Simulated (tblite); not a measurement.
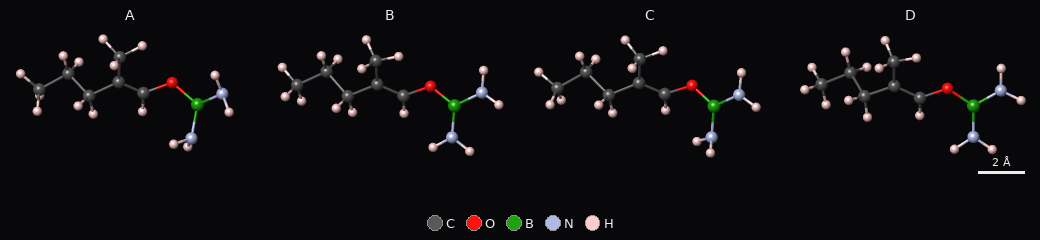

4 geometries from one relaxation of C6H15BN2O, in shuffled order. The picture is a ball-and-stick view, seen at a tilt.

These are results of tblite, GFN2-xTB geometry optimisation, gas phase, not measurements. 

Order the frames from highest to lowest energy.

Answer. A, C, B, D. They are steps 0, 30, 73, 186, at +180.2 kJ/mol, +37.8 kJ/mol, +4.33 kJ/mol relative to the last. After 186 geometry steps the energy has fallen by 180.2 kJ/mol. An H atom moves most after the best rigid fit: 1.88 Å. Largest moves by element: H 1.88 Å, O 0.66 Å, C 0.52 Å, N 0.49 Å, B 0.30 Å. Among the contacts that change: B–N 1.536 → 1.410 Å, B–O 1.499 → 1.379 Å, B–N 1.520 → 1.414 Å, H–N 1.056 → 1.002 Å. Bond angles that change, for instance: B–N–H 108.4° → 124.2°, B–N–H 110.1° → 121.6°, B–N–H 112.3° → 122.8°. Among other motions, groups turn about C–C by about 40°, C–O by about 20°. Cost: 1.4 s on 1 thread of Arm Neoverse V2, with other jobs on the host.
